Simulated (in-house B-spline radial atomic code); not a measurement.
The Np¹⁸⁺ ion in the configuration [Xe] 4f13 5d8 (4f5/2: 6, 4f7/2: 7, 5d3/2: 3.2, 5d5/2: 4.8). Level of theory: Dirac-Hartree-Fock, average of configuration, Fermi nucleus, basis-set limit. Computed with an in-house B-spline radial code.

```
Z = 93
electrons = 75.0
configuration = 1s2 2s2 2p6 3s2 3p6 3d10 4s2 4p6 4d10 4f-6 4f+7 5s2 5p6 5d8
hamiltonian = dirac
method = hf
spin_polarised = False
nucleus = fermi
rms_radius = 5.743554869145866
mass_number = 237
atomic_mass = 237.04817164
speed_of_light = 137.035999084
```

Wanted: the electron density ρ(r) on a logarithmic scale.

The density falls from 4.6×10⁶ electrons/bohr³ at the inner end (r = 0.00021 bohr) to 0.001 at r = 1.84 bohr, a common measure of the size of an atom or ion. The steps in the slope mark the shells; the radial density has its minima at 0.018, 0.073 and 0.21 bohr.

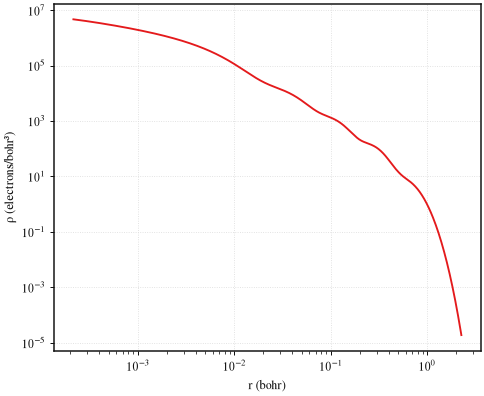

The calculation behind this needed 0.94 s of wall time on one thread (processor not recorded).
